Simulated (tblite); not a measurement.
## Geometry relaxation, with input and output: C$_{2}$H$_{14}$Si$_{4}$ (part 1 of 2)

System: C$_{2}$H$_{14}$Si$_{4}$.
Method: GFN2-xTB geometry optimisation, gas phase (tblite 0.8.0).

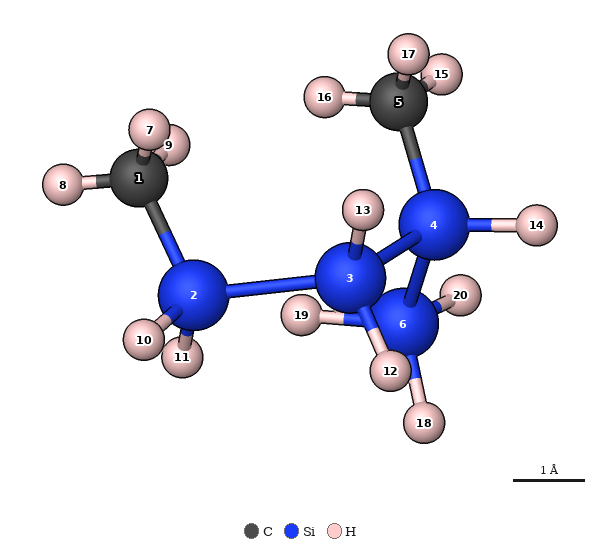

Fig. 1: The starting structure (ball-and-stick view, seen at a tilt; atoms are numbered from 1 in the order of the input).

Input
```
{"job": {"xc": "GFN2-xTB", "basis": "xTB", "kind": "relax"}, "charge": 0, "multiplicity": 1}
C      2.445900    -1.073400     0.323300
Si     1.807900    -0.287700    -1.236500
Si     0.530800     1.542700    -0.739700
Si    -1.396400     0.943600     0.346100
C     -1.006400     0.260300     2.034300
Si    -2.456400    -0.664300    -0.912300
H      2.994400    -0.352200     0.934400
H      3.117900    -1.897600     0.101600
H      1.626600    -1.474000     0.934100
H      2.960000     0.118100    -2.067700
H      1.007800    -1.276000    -2.002800
H      0.157200     2.253100    -1.999200
H      1.289700     2.495000     0.117600
H     -2.269500     2.130500     0.504500
H     -1.923900     0.034500     2.581200
H     -0.413900    -0.653900     1.985700
H     -0.441900     0.988900     2.629000
H     -2.679500    -0.174700    -2.291900
H     -1.604700    -1.879600    -0.955200
H     -3.750700    -1.022400    -0.289600
```

The first line tells a small driver script what to run in tblite; the rest is the geometry in Å.

Hardware: 1 CPU thread, shared host.

Launched with:
```bash
OMP_NUM_THREADS=1 python <driver script> task.json out
```

Log
```
step      E/eV     max force
  0    -497.38435    1.092
  1    -497.43998    0.395
  2    -497.45938    0.233
  3    -497.47290    0.262
  4    -497.48660    0.300
  5    -497.50327    0.323
  6    -497.51996    0.305
  7    -497.53302    0.295
  8    -497.54113    0.193
  9    -497.54568    0.124
 10    -497.54810    0.104
 11    -497.54941    0.102
 12    -497.55028    0.071
 13    -497.55119    0.068
 14    -497.55231    0.080
 15    -497.55350    0.095
 16    -497.55440    0.078
 17    -497.55493    0.052
 18    -497.55532    0.056
 19    -497.55579    0.055
 20    -497.55629    0.061
 21    -497.55670    0.056
 22    -497.55699    0.034
 23    -497.55699    0.034
 24    -497.55712    0.031
 25    -497.55751    0.025
 26    -497.55761    0.027
 27    -497.55792    0.033
 28    -497.55814    0.035
 29    -497.55847    0.048
 30    -497.55886    0.063
 31    -497.55942    0.078
 32    -497.55995    0.070
 33    -497.56036    0.052
 34    -497.56066    0.046
 35    -497.56099    0.055
 36    -497.56143    0.071
 37    -497.56200    0.083
 38    -497.56263    0.085
 39    -497.56326    0.079
 40    -497.56386    0.071
 41    -497.56443    0.064
 42    -497.56494    0.065
 43    -497.56541    0.060
 44    -497.56587    0.061
 45    -497.56627    0.054
 46    -497.56659    0.044
 47    -497.56688    0.049
 48    -497.56720    0.047
 49    -497.56751    0.044
 50    -497.56773    0.044
 51    -497.56786    0.028
 52    -497.56794    0.019
 53    -497.56801    0.018
 54    -497.56806    0.021
 55    -497.56810    0.023
 56    -497.56815    0.020
 57    -497.56822    0.023
 58    -497.56828    0.017
 59    -497.56832    0.014
 60    -497.56835    0.014
 61    -497.56839    0.014
 62    -497.56845    0.019
 63    -497.56853    0.021
 64    -497.56862    0.020
 65    -497.56869    0.018
 66    -497.56874    0.016
 67    -497.56878    0.014
 68    -497.56881    0.010
 69    -497.56883    0.011
 70    -497.56885    0.013
 71    -497.56888    0.018
 72    -497.56891    0.017
 73    -497.56892    0.008
 74    -497.56893    0.007
 75    -497.56894    0.007
 76    -497.56895    0.012
 77    -497.56898    0.016
 78    -497.56901    0.016
 79    -497.56903    0.016
 80    -497.56906    0.015
 81    -497.56908    0.013
 82    -497.56910    0.013
 83    -497.56912    0.009
 84    -497.56914    0.008
 85    -497.56915    0.007
 86    -497.56916    0.012
 87    -497.56918    0.016
 88    -497.56921    0.018
 89    -497.56924    0.013
 90    -497.56925    0.008
 91    -497.56926    0.008
 92    -497.56927    0.009
 93    -497.56929    0.015
 94    -497.56932    0.017
 95    -497.56934    0.012
 96    -497.56935    0.008
 97    -497.56936    0.007
 98    -497.56937    0.008
 99    -497.56938    0.011
100    -497.56940    0.011
101    -497.56941    0.007
102    -497.56942    0.007
103    -497.56943    0.008
104    -497.56944    0.010
105    -497.56947    0.014
106    -497.56951    0.017
107    -497.56955    0.017
108    -497.56960    0.015
109    -497.56966    0.016
110    -497.56971    0.015
111    -497.56977    0.017
112    -497.56980    0.012
113    -497.56983    0.010
114    -497.56985    0.012
115    -497.56988    0.015
116    -497.56991    0.016
117    -497.56995    0.016
118    -497.56998    0.010
119    -497.57001    0.011
120    -497.57002    0.007
121    -497.57003    0.006
122    -497.57004    0.006
123    -497.57006    0.010
124    -497.57008    0.014
125    -497.57011    0.015
126    -497.57014    0.012
127    -497.57017    0.014
128    -497.57020    0.015
129    -497.57023    0.016
130    -497.57027    0.019
131    -497.57032    0.019
132    -497.57036    0.023
133    -497.57043    0.025
134    -497.57054    0.036
135    -497.57069    0.052
136    -497.57076    0.042
137    -497.57089    0.019
138    -497.57094    0.017
139    -497.57108    0.026
140    -497.57119    0.037
141    -497.57138    0.042
142    -497.57154    0.036
143    -497.57168    0.027
144    -497.57178    0.020
145    -497.57185    0.018
146    -497.57191    0.020
147    -497.57194    0.027
148    -497.57201    0.030
149    -497.57206    0.027
150    -497.57214    0.020
151    -497.57219    0.018
152    -497.57225    0.015
153    -497.57229    0.018
154    -497.57234    0.019
155    -497.57239    0.018
156    -497.57246    0.028
157    -497.57254    0.031
158    -497.57267    0.025
159    -497.57276    0.029
160    -497.57288    0.034
161    -497.57299    0.030
162    -497.57310    0.029
163    -497.57320    0.030
164    -497.57333    0.027
165    -497.57350    0.027
166    -497.57368    0.027
167    -497.57378    0.024
168    -497.57392    0.018
169    -497.57401    0.018
170    -497.57407    0.018
171    -497.57413    0.020
172    -497.57422    0.025
173    -497.57435    0.025
174    -497.57448    0.031
175    -497.57459    0.030
176    -497.57467    0.018
177    -497.57472    0.018
178    -497.57477    0.019
179    -497.57483    0.023
180    -497.57492    0.032
181    -497.57500    0.027
182    -497.57507    0.016
183    -497.57513    0.025
184    -497.57520    0.030
185    -497.57531    0.029
186    -497.57546    0.031
187    -497.57561    0.030
188    -497.57575    0.024
189    -497.57588    0.032
190    -497.57602    0.031
191    -497.57618    0.039
192    -497.57637    0.034
193    -497.57652    0.026
194    -497.57669    0.030
195    -497.57690    0.027
196    -497.57711    0.034
197    -497.57721    0.029
198    -497.57733    0.029
199    -497.57742    0.025
200    -497.57764    0.023
201    -497.57779    0.025
202    -497.57804    0.035
203    -497.57821    0.032
204    -497.57834    0.021
205    -497.57842    0.019
206    -497.57847    0.014
207    -497.57852    0.013
208    -497.57858    0.014
209    -497.57865    0.021
210    -497.57871    0.019
211    -497.57876    0.015
212    -497.57880    0.013
213    -497.57885    0.022
214    -497.57892    0.028
215    -497.57901    0.023
216    -497.57910    0.018
217    -497.57916    0.018
218    -497.57921    0.018
219    -497.57927    0.020
220    -497.57935    0.025
221    -497.57945    0.027
222    -497.57956    0.020
223    -497.57966    0.026
224    -497.57976    0.024
225    -497.57983    0.016
226    -497.57986    0.026
227    -497.57993    0.015
228    -497.57998    0.016
229    -497.58003    0.016
230    -497.58008    0.018
231    -497.58016    0.018
232    -497.58024    0.018
233    -497.58031    0.013
234    -497.58034    0.015
235    -497.58036    0.013
236    -497.58039    0.010
237    -497.58042    0.013
238    -497.58044    0.012
239    -497.58046    0.012
240    -497.58049    0.009
241    -497.58051    0.011
242    -497.58053    0.014
243    -497.58055    0.012
244    -497.58058    0.015
245    -497.58062    0.015
246    -497.58066    0.017
247    -497.58073    0.027
248    -497.58081    0.032
249    -497.58089    0.032
250    -497.58096    0.022
251    -497.58100    0.012
252    -497.58103    0.009
253    -497.58105    0.011
254    -497.58106    0.013
255    -497.58108    0.010
256    -497.58110    0.011
257    -497.58111    0.011
258    -497.58112    0.009
259    -497.58113    0.009
260    -497.58114    0.009
261    -497.58115    0.008
262    -497.58116    0.007
263    -497.58116    0.006
264    -497.58117    0.008
265    -497.58118    0.009
266    -497.58118    0.009
267    -497.58119    0.006
268    -497.58119    0.005
269    -497.58120    0.007
270    -497.58120    0.006
271    -497.58121    0.006
272    -497.58121    0.005
273    -497.58122    0.004
274    -497.58122    0.004
275    -497.58122    0.004
```

Trajectory as extended XYZ (Å, eV, eV/Å), 12 frames, from step=0 to step=275
```
20
Properties=species:S:1:pos:R:3:forces:R:3 step=0 energy=-497.38435
C     2.4459   -1.0734    0.3233    0.1420  -0.3920   0.8110
Si    1.8079   -0.2877   -1.2365   -0.1180   0.2880  -1.0470
Si    0.5308    1.5427   -0.7397    0.1410   0.6090  -0.0490
Si   -1.3964    0.9436    0.3461   -0.4450   0.4600  -0.8710
C    -1.0064    0.2603    2.0343    0.1600  -0.0550   1.0320
Si   -2.4564   -0.6643   -0.9123   -0.2180  -0.1900   0.0170
H     2.9944   -0.3522    0.9344   -0.1000  -0.1700  -0.0710
H     3.1179   -1.8976    0.1016    0.0230  -0.0290   0.0950
H     1.6266   -1.4740    0.9341    0.2860   0.1120  -0.1460
H     2.9600    0.1181   -2.0677   -0.0370  -0.2180   0.0330
H     1.0078   -1.2760   -2.0028    0.2380   0.0850   0.1110
H     0.1572    2.2531   -1.9992    0.1870  -0.0730   0.3770
H     1.2897    2.4950    0.1176   -0.0760  -0.0410  -0.3110
H    -2.2695    2.1305    0.5045   -0.0020  -0.0890   0.1600
H    -1.9239    0.0345    2.5812    0.1910  -0.0280   0.0140
H    -0.4139   -0.6539    1.9857   -0.1020   0.1190   0.0130
H    -0.4419    0.9889    2.6290   -0.1440  -0.2620  -0.0740
H    -2.6795   -0.1747   -2.2919   -0.0050  -0.2320   0.2890
H    -1.6047   -1.8796   -0.9552   -0.3070   0.1870  -0.0900
H    -3.7507   -1.0224   -0.2896    0.1860  -0.0820  -0.2900
20
Properties=species:S:1:pos:R:3:forces:R:3 step=25 energy=-497.55751
C     2.4754   -1.0807    0.3208    0.0050  -0.0040  -0.0080
Si    1.8700   -0.2463   -1.2763   -0.0050   0.0110   0.0030
Si    0.5627    1.5913   -0.7304   -0.0040   0.0100   0.0000
Si   -1.4308    0.9670    0.3226    0.0190   0.0050  -0.0060
C    -1.0221    0.2830    2.0594   -0.0040   0.0040  -0.0060
Si   -2.5327   -0.6812   -0.8853   -0.0070  -0.0080  -0.0010
H     3.0185   -0.3853    0.9540    0.0110   0.0090   0.0020
H     3.1361   -1.9154    0.1092    0.0150  -0.0200   0.0010
H     1.6421   -1.4672    0.9004   -0.0090  -0.0060   0.0070
H     3.0552    0.0168   -2.1039    0.0170   0.0150   0.0000
H     1.0878   -1.2508   -2.0148    0.0090   0.0010  -0.0140
H     0.2262    2.3371   -1.9561    0.0070  -0.0080   0.0150
H     1.3480    2.5708    0.0439   -0.0190  -0.0120   0.0030
H    -2.3275    2.1129    0.5927    0.0020   0.0050  -0.0150
H    -1.9244    0.0429    2.6137   -0.0150  -0.0030   0.0110
H    -0.4318   -0.6267    1.9961    0.0080  -0.0080  -0.0050
H    -0.4575    0.9970    2.6513    0.0070   0.0160   0.0070
H    -2.7534   -0.2426   -2.2663   -0.0070  -0.0110   0.0030
H    -1.7111   -1.8949   -0.9568   -0.0190  -0.0090  -0.0090
H    -3.8357   -1.1170   -0.3774   -0.0130   0.0110   0.0130
20
Properties=species:S:1:pos:R:3:forces:R:3 step=50 energy=-497.56773
C     2.5282   -1.1005    0.3014   -0.0010   0.0090  -0.0110
Si    1.9609   -0.2097   -1.2803    0.0000  -0.0190   0.0050
Si    0.5751    1.5644   -0.7201    0.0280  -0.0230  -0.0250
Si   -1.4349    0.9247    0.2792   -0.0180   0.0010   0.0250
C    -1.0399    0.3015    2.0422    0.0030  -0.0020   0.0050
Si   -2.6298   -0.7093   -0.8554    0.0010  -0.0010  -0.0120
H     3.0865   -0.4324    0.9513    0.0040  -0.0060   0.0040
H     3.1676   -1.9488    0.0755    0.0000   0.0040   0.0050
H     1.6802   -1.4748    0.8687    0.0050  -0.0040  -0.0070
H     3.1736    0.1341   -2.0380   -0.0070   0.0030   0.0080
H     1.2486   -1.2048   -2.0999    0.0070   0.0130  -0.0020
H     0.2743    2.3393   -1.9355    0.0000   0.0080   0.0040
H     1.3042    2.5300    0.1226    0.0010   0.0080  -0.0060
H    -2.3143    2.0934    0.5044   -0.0110   0.0200   0.0020
H    -1.9427    0.0671    2.5985   -0.0120   0.0020  -0.0050
H    -0.4331   -0.5994    2.0192    0.0050  -0.0110  -0.0120
H    -0.4920    1.0470    2.6111    0.0030   0.0070   0.0110
H    -2.8808   -0.2988   -2.2391   -0.0060   0.0010  -0.0070
H    -1.9000   -1.9789   -0.9311    0.0080  -0.0040   0.0120
H    -3.9367   -1.0334   -0.2779   -0.0110  -0.0070   0.0050
20
Properties=species:S:1:pos:R:3:forces:R:3 step=75 energy=-497.56894
C     2.5399   -1.1104    0.2955    0.0000  -0.0010   0.0000
Si    1.9780   -0.2077   -1.2806    0.0000  -0.0010   0.0030
Si    0.5741    1.5522   -0.7241    0.0010   0.0020  -0.0060
Si   -1.4455    0.9377    0.2776   -0.0030  -0.0020   0.0060
C    -1.0523    0.3041    2.0374   -0.0020   0.0000  -0.0010
Si   -2.6482   -0.7034   -0.8417    0.0050   0.0030  -0.0020
H     3.0905   -0.4465    0.9562   -0.0020   0.0000   0.0020
H     3.1865   -1.9519    0.0650    0.0020  -0.0010   0.0000
H     1.6916   -1.4970    0.8537   -0.0030  -0.0040  -0.0030
H     3.1974    0.1656   -2.0124    0.0020   0.0010  -0.0040
H     1.2917   -1.1964   -2.1281    0.0020   0.0020   0.0020
H     0.2741    2.3276   -1.9395   -0.0010   0.0010  -0.0050
H     1.3016    2.5232    0.1140    0.0010   0.0060   0.0010
H    -2.3120    2.1177    0.5012    0.0020  -0.0040   0.0000
H    -1.9575    0.0658    2.5885   -0.0010   0.0020   0.0020
H    -0.4476   -0.5984    2.0044   -0.0010   0.0010   0.0020
H    -0.5041    1.0431    2.6148    0.0000  -0.0020   0.0020
H    -2.9036   -0.3170   -2.2317   -0.0010   0.0010  -0.0010
H    -1.9064   -1.9680   -0.8941   -0.0030  -0.0030   0.0010
H    -3.9532   -1.0295   -0.2592    0.0020   0.0000   0.0020
```

Time and hardware: the GFN2-xTB geometry optimisation behind this (20 atoms in its input) needed 2.6 s of wall time on one thread of Arm Neoverse V1. The machine was shared, so the time is rough.
